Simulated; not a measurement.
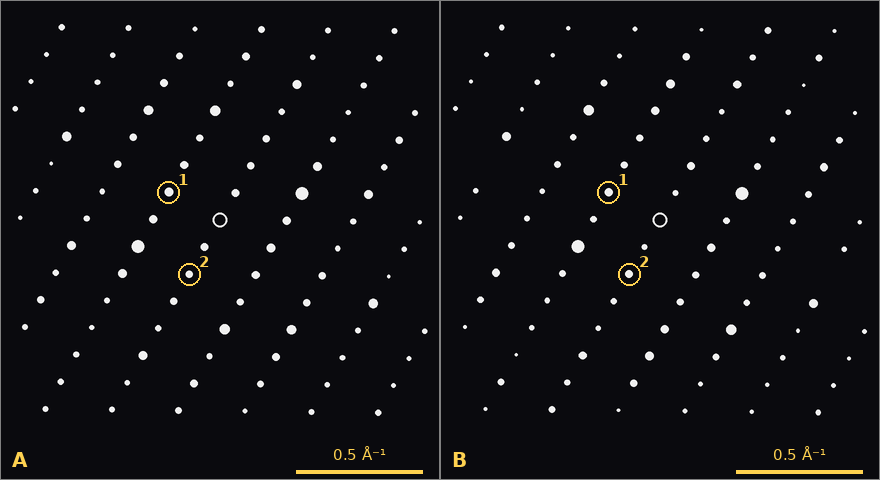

Kinematic electron diffraction patterns (120 kV, B = 0.5 Å², same scale) along [010] of the run's own cell, for the start and the end of one relaxation of CaLa2Sb2 with DFT, PAW plane waves, r2scan. k mesh 4×4×3. The start is a generated model structure, and the relaxation ends in the nearest stationary point of its symmetry, not necessarily the ground state. Spot 1 is -1 0 0 and spot 2 is 0 0 2 in both.

Start structure:

```yaml
crystal:
  lattice:
    - [4.92774, 0.05790, 0.02245]
    - [-2.41373, 4.26696, 0.03933]
    - [0.03651, 0.09496, 8.06288]
  atoms:
    - { symbol: Ca, position: [0.02837, 0.04953, 0.99424] }
    - { symbol: La, position: [0.35140, 0.64211, 0.61138] }
    - { symbol: La, position: [0.69879, 0.30199, 0.37775] }
    - { symbol: Sb, position: [0.35124, 0.72900, 0.18795] }
    - { symbol: Sb, position: [0.66401, 0.30020, 0.73868] }
```

> Which pattern belongs to the start structure, and which to the relaxed one?

A is the start: its cell gives d(1) = 4.317 Å, d(2) = 4.030 Å and an angle of 88.9°. The spot positions hardly differ, so the intensities decide: those computed from the start structure match A, and B is the relaxed structure.

> Name reflections whose intensity changes strongly on relaxation.

1 0 4 goes from 3.8 to 24 % of the strongest spot; 0 0 1 goes from 16 to 2.5 % of the strongest spot; 1 0 -3 goes from 27 to 8.2 % of the strongest spot.

> Summarise the relaxation behind the change.

The cell was held fixed; with the mean shift removed, the atoms moved by up to 0.37 Å relative to the cell (Sb most); the space group went from P1 (No. 1) to P-1 (No. 2); the free energy fell by 230 meV an atom.

The run behind this (5 atoms in its input) took 2 min of wall time on 2 threads of Arm Neoverse V2, with a peak memory of 0.81 GiB. Launch command: `dft run input.yaml --threads 2 --pin off --max-ram 2560MiB --backend cpu --events-out ev --progress --plain --runs-dir out`. The host was shared, and the program was a development build.
